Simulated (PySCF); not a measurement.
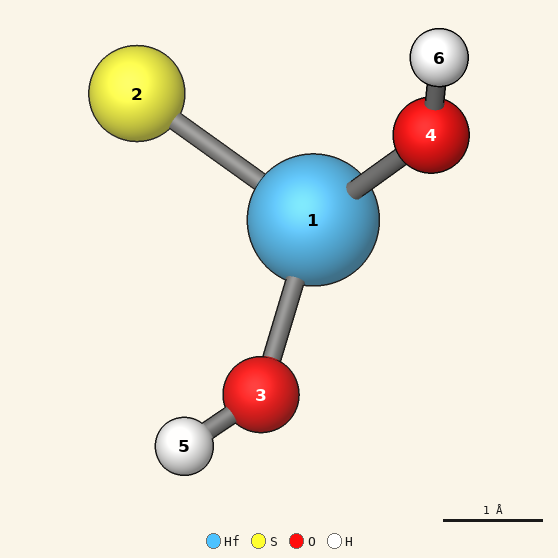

Atoms carry their numbers in the input. The species is neutral and a spin singlet. Computed geometry: PBE0/def2-SVP with core potentials optimisation.

### How are the neighbours of atom 1 arranged?

Hf1 has 3 neighbours (S2 at 2.24, O3 at 1.93, O4 at 1.93 Å); the arrangement is trigonal pyramidal.

### Describe the coordination of atom 3.

O3 has 2 neighbours (Hf1 at 1.93, H5 at 0.96 Å); the arrangement is bent.

The search tried a few shapes and spins; others may lie lower.

The run behind this (6 atoms in its input) took 2 min on 2 threads of Arm Neoverse N1. The host was shared with other jobs, which can slow a run.
